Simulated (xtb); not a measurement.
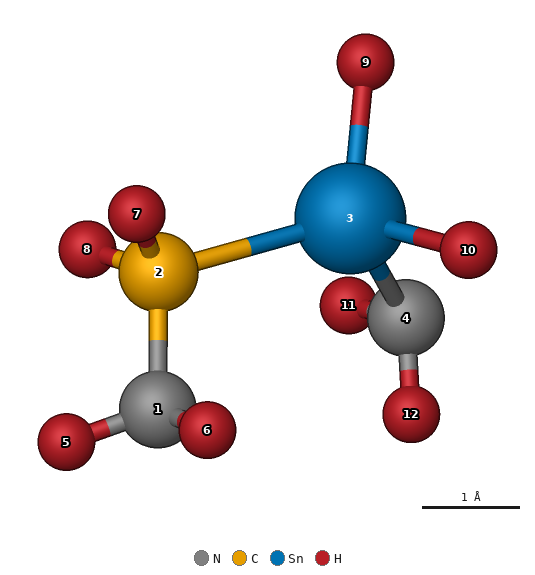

**Figure 1.** The structure as given in the input (ball-and-stick view, seen at a tilt; atoms are numbered from 1 in the order of the input). Sticks mark near contacts. Bond lengths as drawn: C–H 1.09 Å, C–N 1.44 Å, C–Sn 2.22 Å, H–N 1.01 Å, H–Sn 1.68 to 1.69 Å and N–Sn 2.02 Å.

**CH$_{8}$N$_{2}$Sn: geometry relaxation (part 1 of 2)**

- system: CH$_{8}$N$_{2}$Sn
- method: GFN2-xTB (xtb 6.7.1 later snapshot)

The geometry was optimised with GFN2-xTB.

## Input file (coord)
```
$coord angs
    -1.7023450     0.6281370     0.1068980  N
    -0.4526290     1.1511490    -0.3937310  C
     1.1855870    -0.1526840     0.3368870  Sn
     0.9680640    -2.1120670    -0.0946040  N
    -2.4865590     1.0310990    -0.3942320  H
    -1.8106180     0.8657540     1.0862460  H
    -0.2540150     2.1881400    -0.1116880  H
    -0.4534450     1.0937540    -1.4808710  H
     2.7185020     0.2422600    -0.2431690  H
     1.2804420    -0.1476490     2.0148840  H
     0.9586500    -2.3246300    -1.0840070  H
     0.1252650    -2.5185630     0.2912870  H
$end
```

Machine: 1 thread of Arm Neoverse N1, 54 GiB of memory available, shared host.

Run as:
```bash
xtb coord --gfn2 -o lax --dipole -u 0 --parallel 1 | tee out.txt
```

## Log
```
* xtb version 6.7.1
   ID    Z sym.   atoms
    1    7 N      1, 4
    2    6 C      2
    3   50 Sn     3
    4    1 H      5-12

           -------------------------------------------------
          |                Calculation Setup                |
           -------------------------------------------------

          program call               : xtb coord --gfn2 -o lax --dipole -u 0 --parallel 1
          coordinate file            : coord
          omp threads                :                     1

           -------------------------------------------------
          |                 G F N 2 - x T B                 |
           -------------------------------------------------

      * Hamiltonian:
        H0-scaling (s, p, d)           1.850000    2.230000    2.230000
        zeta-weighting                 0.500000
      * Dispersion:
        s8                             2.700000
        a1                             0.520000
        a2                             5.000000
        s9                             5.000000
      * Repulsion:
        kExp                           1.500000    1.000000
        rExp                           1.000000
      * Coulomb:
        alpha                          2.000000
        third order                    shell-resolved
        anisotropic                    true
        a3                             3.000000
        a5                             4.000000
        cn-shift                       1.200000
        cn-exp                         4.000000
        max-rad                        5.000000

          ...................................................
          :                      SETUP                      :
          :.................................................:
          :  # basis functions                  30          :
          :  # atomic orbitals                  29          :
          :  # shells                           17          :
          :  # electrons                        26          :
          :  max. iterations                   250          :
          :  Hamiltonian                  GFN2-xTB          :
          :  restarted?                      false          :
          :  GBSA solvation                  false          :
          :  PC potential                    false          :
          :  electronic temp.          300.0000000     K    :
          :  accuracy                    1.0000000          :
          :  -> integral cutoff          0.2500000E+02      :
          :  -> integral neglect         0.1000000E-07      :
          :  -> SCF convergence          0.1000000E-05 Eh   :
          :  -> wf. convergence          0.1000000E-03 e    :
          :  Broyden damping             0.4000000          :
          :  net charge                          0          :
          :  unpaired electrons                  0          :
          ...................................................

 iter      E             dE          RMSdq      gap      omega  full diag
   1    -13.3962383 -0.133962E+02  0.105E+01    2.68       0.0  T
   2    -13.2268799  0.169358E+00  0.178E+01    5.98       1.0  T
   3    -14.1120219 -0.885142E+00  0.924E+00    5.00       1.0  T
   4    -14.1123541 -0.332161E-03  0.761E+00    4.89       1.0  T
   5    -14.2158258 -0.103472E+00  0.109E+00    4.43       1.0  T
   6    -14.2211591 -0.533329E-02  0.148E+00    4.36       1.0  T
   7    -14.2222197 -0.106066E-02  0.920E-01    4.41       1.0  T
   8    -14.2229189 -0.699193E-03  0.114E-01    4.48       1.0  T
   9    -14.2228915  0.274742E-04  0.218E-01    4.50       1.0  T
  10    -14.2229267 -0.352673E-04  0.437E-02    4.49       1.0  T
  11    -14.2229286 -0.189878E-05  0.732E-03    4.48       3.9  T
  12    -14.2229287 -0.414258E-07  0.484E-03    4.48       6.0  T
  13    -14.2229287 -0.147592E-07  0.363E-03    4.48       7.9  T
  14    -14.2229287 -0.118241E-07  0.271E-04    4.48     106.6  T
  15    -14.2229287 -0.930065E-10  0.362E-05    4.48     797.2  T

   *** convergence criteria satisfied after 15 iterations ***

         #    Occupation            Energy/Eh            Energy/eV
      -------------------------------------------------------------
         1        2.0000           -0.7692976             -20.9337
       ...           ...                  ...                  ...
         7        2.0000           -0.4953231             -13.4784
         8        2.0000           -0.4788573             -13.0304
         9        2.0000           -0.4495833             -12.2338
        10        2.0000           -0.4302718             -11.7083
        11        2.0000           -0.4251331             -11.5685
        12        2.0000           -0.3884229             -10.5695
        13        2.0000           -0.3665872              -9.9753 (HOMO)
        14                         -0.2017854              -5.4909 (LUMO)
        15                         -0.1230212              -3.3476
        16                         -0.1088481              -2.9619
        17                         -0.0853661              -2.3229
        18                         -0.0422851              -1.1506
       ...                                ...                  ...
        29                          0.7071629              19.2429
      -------------------------------------------------------------
                  HL-Gap            0.1648018 Eh            4.4845 eV
             Fermi-level           -0.2841863 Eh           -7.7331 eV

 SCC (total)                   0 d,  0 h,  0 min,  0.008 sec
 SCC setup                      ...        0 min,  0.000 sec (  1.309%)
 Dispersion                     ...        0 min,  0.000 sec (  0.853%)
 classical contributions        ...        0 min,  0.000 sec (  0.169%)
 integral evaluation            ...        0 min,  0.001 sec ( 10.552%)
 iterations                     ...        0 min,  0.005 sec ( 61.771%)
 molecular gradient             ...        0 min,  0.002 sec ( 24.027%)
 printout                       ...        0 min,  0.000 sec (  1.122%)

         :::::::::::::::::::::::::::::::::::::::::::::::::::::
         ::                     SUMMARY                     ::
         :::::::::::::::::::::::::::::::::::::::::::::::::::::
         :: total energy             -14.090420996863 Eh    ::
         :: gradient norm              0.000865676101 Eh/a0 ::
         :: HOMO-LUMO gap              4.484485608940 eV    ::
         ::.................................................::
         :: SCC energy               -14.222913254184 Eh    ::
         :: -> isotropic ES            0.024425025542 Eh    ::
         :: -> anisotropic ES          0.002674460341 Eh    ::
         :: -> anisotropic XC          0.011427301819 Eh    ::
         :: -> dispersion             -0.006231898274 Eh    ::
         :: repulsion energy           0.132492257321 Eh    ::
         :: add. restraining           0.000000000000 Eh    ::
         :: total charge               0.000000000000 e     ::
         :::::::::::::::::::::::::::::::::::::::::::::::::::::

      -----------------------------------------------------------
     |                   =====================                   |
     |                        A N C O P T                        |
     |                   =====================                   |
     |               Approximate Normal Coordinate               |
     |                Rational Function Optimizer                |
      -----------------------------------------------------------

          ...................................................
          :                      SETUP                      :
          :.................................................:
          :   optimization level               lax          :
          :   max. optcycles                   200          :
          :   ANC micro-cycles                  20          :
          :   degrees of freedom                30          :
          :.................................................:
          :   RF solver                   davidson          :
          :   write xtbopt.log                true          :
          :   linear?                        false          :
          :   energy convergence         0.2000000E-04 Eh   :
          :   grad. convergence          0.2500000E-02 Eh/α :
          :   maximum RF displ.          1.0000000          :
          :   Hlow (freq-cutoff)         0.1000000E-01      :
          :   Hmax (freq-cutoff)         5.0000000          :
          :   S6 in model hess.         20.0000000          :
          ...................................................

generating ANC from exact Hessian ...
Using Lindh-Hessian (1995)
 Shifting diagonal of input Hessian by    9.5081327068919832E-003
 Lowest  eigenvalues of input Hessian
    0.000000    0.000000    0.000000    0.000000    0.000000    0.000000
    0.010000    0.010277    0.010617    0.011314    0.011743    0.012194
    0.012462    0.013125    0.015029    0.032192    0.038146    0.039594
 Highest eigenvalues
    0.927206    1.068720    1.088648    1.252586    1.343907    1.444556

........................................................................
.............................. CYCLE    1 ..............................
........................................................................

 iter      E             dE          RMSdq      gap      omega  full diag
   1    -14.2229287 -0.142229E+02  0.603E-05    4.48       0.0  T
   2    -14.2229287  0.811795E-12  0.257E-05    4.48    1125.2  T
   3    -14.2229287 -0.344436E-11  0.289E-05    4.48     997.2  T
     SCC iter.                  ...        0 min,  0.001 sec
     gradient                   ...        0 min,  0.002 sec
 * total energy  :   -14.0904210 Eh     change       -0.6004086E-12 Eh
   gradient norm :     0.0008656 Eh/α   predicted     0.0000000E+00 (-100.00%)
   displ. norm   :     0.0204385 α      lambda       -0.3457154E-05
   maximum displ.:     0.0139249 α      in ANC's #6, #8, #5, ...

   *** GEOMETRY OPTIMIZATION CONVERGED AFTER 1 ITERATIONS ***

------------------------------------------------------------------------
 total energy gain   :        -0.0000000 Eh       -0.0000 kcal/mol
 total RMSD          :         0.0000000 a0        0.0000 Å
 total power (kW/mol):        -0.0000000 (step)   -0.0000 (real)
------------------------------------------------------------------------

 ANCopt (total)                0 d,  0 h,  0 min,  0.006 sec
 optimizer setup                ...        0 min,  0.000 sec (  1.899%)
 model hessian                  ...        0 min,  0.001 sec ( 16.978%)
 ANC generation                 ...        0 min,  0.000 sec (  5.205%)
 coordinate transformation      ...        0 min,  0.000 sec (  0.255%)
 single point calculation       ...        0 min,  0.004 sec ( 69.451%)
 optimization log               ...        0 min,  0.000 sec (  1.915%)
 hessian update                 ...        0 min,  0.000 sec (  0.023%)
 rational function              ...        0 min,  0.000 sec (  2.680%)

================
 final structure:
================
$coord angs
       -1.70234500000000        0.62813700000000        0.10689800000000      N
       -0.45262900000000        1.15114900000000       -0.39373100000000      C
        1.18558700000000       -0.15268400000000        0.33688700000000      Sn
        0.96806400000000       -2.11206700000000       -0.09460400000000      N
       -2.48655900000000        1.03109900000000       -0.39423200000000      H
       -1.81061800000000        0.86575400000000        1.08624600000000      H
       -0.25401500000000        2.18814000000000       -0.11168800000000      H
       -0.45344500000000        1.09375400000000       -1.48087100000000      H
        2.71850200000000        0.24226000000000       -0.24316900000000      H
        1.28044200000000       -0.14764900000000        2.01488400000000      H
        0.95865000000000       -2.32463000000000       -1.08400700000000      H
        0.12526500000000       -2.51856300000000        0.29128700000000      H
$end

 Bond Distances (Angstroems)
```

Time and hardware: the xtb run behind this (12 atoms in its input) took 0.05 s on one thread of Arm Neoverse N1. The machine was shared, so the time is rough.
